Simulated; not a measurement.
# SnH₂BrClO: geometry optimisation

The task: find the minimum of SnH₂BrClO nearest to the start.

Method: RKS BHLYP-D4/def2-SVPD; program: unnamed code.

### 1 Where the work starts

SMILES `[OH][SnH]([Cl])[Br]`, 6 atoms, charge 0, spin multiplicity 1.

Atoms are counted from 1 here; the program's logs count them from 0.

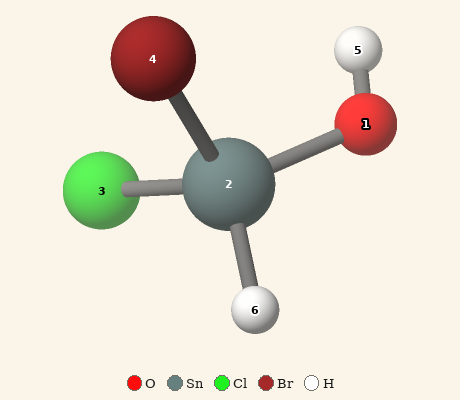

The starting geometry (colours as in the key); atoms are numbered from 1 in the order of the file.

As a file:

```
O     0.2480    1.3510   -0.9043
Sn    0.0328   -0.0960    0.4603
Cl    1.6496   -1.7816    0.0276
Br   -2.2077   -1.1833    0.1747
H     0.0520    1.0401   -1.8082
H     0.2674    0.6057    2.0036
```

### 2 Relaxation

Contents of input.yaml:

```yaml
crystal:
  periodic: [false, false, false]
  atoms:
    - { symbol: O, position_ang: [0.24798, 1.35099, -0.904281] }
    - { symbol: Sn, position_ang: [0.032828, -0.095977, 0.46032] }
    - { symbol: Cl, position_ang: [1.649605, -1.781575, 0.027592] }
    - { symbol: Br, position_ang: [-2.207664, -1.183293, 0.174742] }
    - { symbol: H, position_ang: [0.051977, 1.040133, -1.808188] }
    - { symbol: H, position_ang: [0.267373, 0.605722, 2.003615] }
basis:
  gaussian: { orbitals: def2-SVPD }
hamiltonian:
  xc: { name: BHLYP }
  dispersion: d4
output:
  forces: true
relax:
  f_tol: 0.003
  max_steps: 120
```

The run is started by

```bash
> dft run input.yaml --threads 1 --pin off --max-ram 2560MiB --backend cpu --events-out ev --progress --plain --runs-dir out
```

The log of the run, shortened:

```text
Warning: RAYON_NUM_THREADS=1 ignored (pool sized by the plan → 1); use --threads N
[...]
Functional definition: BHLYP
[...]
1530 factors; integrals over basis functions are off by at most 3.9e-4 eV
[...]
mean field -90465.83664003 eV, -3324.5581765747 hartree, gradient 4.7e-5 eV, S^2 0.000000; 0 other end points of the search recorded, 0 dependent functions left out
[...]
reference -90465.83682701 eV, -3324.5581834460 hartree; 42, 42 occupied and 97, 97 virtual orbitals, 1530 factors
relax step   1: F+E_penalty+E_count = -90466.10506032 eV  Δ(F+E_penalty+E_count) = +0.000e0 eV  max|allowed force component| = 1.123e0 eV/Å  Δτ_max = 0.0000 Å  (28 SCF iters, accepted)
[...]
relax step   6: F+E_penalty+E_count = -90466.16140586 eV  Δ(F+E_penalty+E_count) = -1.855e-5 eV  max|allowed force component| = 3.717e-3 eV/Å  Δτ_max = 0.0019 Å  (25 SCF iters, accepted)
[...]
relax step   7: F+E_penalty+E_count = -90466.16140729 eV  Δ(F+E_penalty+E_count) = -1.423e-6 eV  max|allowed force component| = 1.826e-3 eV/Å  Δτ_max = 0.0019 Å  (23 SCF iters, accepted)
1530 factors; integrals over basis functions are off by at most 3.8e-4 eV
[...]
mean field -90465.88934083 eV, -3324.5601132933 hartree, gradient 2.3e-5 eV, S^2 0.000000; 1 other end points of the search recorded, 0 dependent functions left out
[...]
reference -90465.88952653 eV, -3324.5601201177 hartree; 42, 42 occupied and 97, 97 virtual orbitals, 1530 factors
Total energy: -90466.16159299 eV, -3324.5701183755 hartree
Atom 0 at     0.208447     1.309348    -0.892954 Å, force    -0.000249     0.001661     0.000174 eV/Å
Atom 1 at     0.025033    -0.090681     0.460708 Å, force     0.001192    -0.001810     0.001610 eV/Å
Atom 2 at     1.623941    -1.745056     0.006692 Å, force    -0.000169     0.000168    -0.000029 eV/Å
Atom 3 at    -2.187234    -1.173810     0.202079 Å, force    -0.000424     0.000189    -0.000068 eV/Å
Atom 4 at     0.114641     1.043414    -1.804423 Å, force    -0.000004    -0.000285    -0.001826 eV/Å
Atom 5 at     0.257272     0.592785     1.981698 Å, force    -0.000346     0.000077     0.000139 eV/Å
Dipole moment:    -0.049696     0.163408     0.132113 e Å
```

Wall time 52 s (1 thread of Intel Xeon 6975P-C (Granite Rapids), shared host); peak memory 0.43 GiB.

Relaxation path:

```tsv
step	energy from step 1 (eV)	largest force component (eV/Å)
1	0.0000	1.1231
2	-0.0426	0.3877
3	-0.0553	0.1230
4	-0.0562	0.0375
5	-0.0563	0.0212
6	-0.0563	0.0037
7	-0.0563	0.0018
```

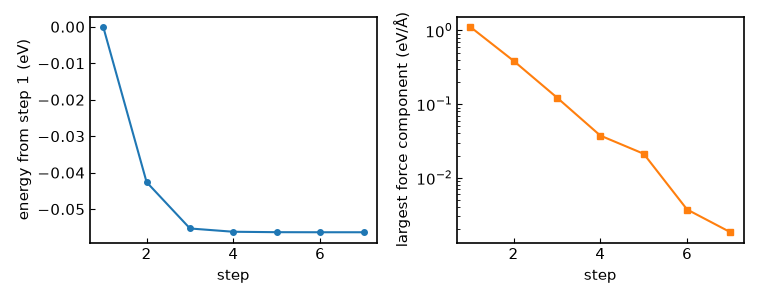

Energy and force, step by step.

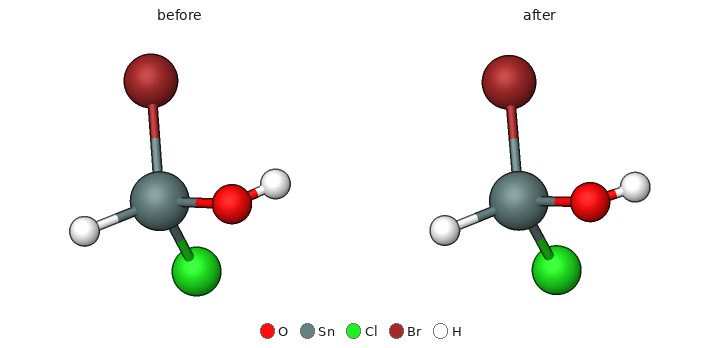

The geometry before (left) and after (right).

Bonds that changed most:

```tsv
bond	before (Å)	after (Å)	change (Å)
O1–Sn2	2.001	1.956	-0.044
Sn2–Cl3	2.375	2.345	-0.030
Sn2–Br4	2.507	2.477	-0.030
Sn2–H6	1.711	1.684	-0.028
O1–H5	0.976	0.954	-0.022
```

### 3 Results

```
             quantity      value
        energy gained  0.0563 eV
root mean square move    0.045 Å
        dipole moment     1.04 D
```

In words: Bond lengths: O1–Sn2 1.956 Å, O1–H5 0.954 Å, Sn2–Cl3 2.345 Å, Sn2–Br4 2.477 Å, Sn2–H6 1.684 Å. Angles: Sn2–O1–H5 116.9°, O1–Sn2–Cl3 107.9°, O1–Sn2–Br4 108.9°, O1–Sn2–H6 108.8°, Cl3–Sn2–Br4 106.3°, Cl3–Sn2–H6 111.5°, Br4–Sn2–H6 113.3°. No frequencies were computed here.
